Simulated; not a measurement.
```xyz
6
charge 0, multiplicity 1
C    -0.0739   -0.3135   -2.3053
N    -0.0404   -0.1810   -1.1687
H    -0.1051   -0.4371   -3.3666
Se    0.4768    1.3931    6.4064
H     0.2863    0.9129    5.0317
H    -0.1732    0.1991    6.9565
```

Geometry: a pair of rigid molecules at a changed separation.

Describe the molecule in this file.

It has 6 atoms: 1 carbon, 3 hydrogen, 1 nitrogen and 1 selenium (CH₃NSe). As SMILES it reads `C#N.[SeH2]`. Judged by distances it falls into 2 fragments: CHN, H2Se. It has no ring. Among its groups: nitrile. All atoms lie on one plane. Coordination: 1 C linear; 1 Se bent.

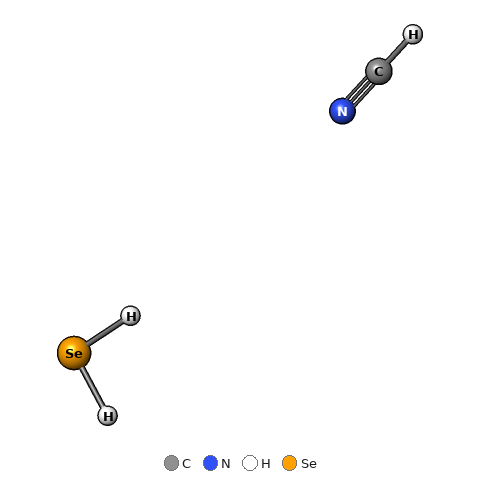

Simulated data, not a measurement (program: the program).

Run time: the PBE-D4/def2-TZVPPD run behind this (6 atoms in its input) took 0.9 s of wall time on 2 threads of Intel Xeon Platinum 8559C. The host was shared, and the program was a development build.
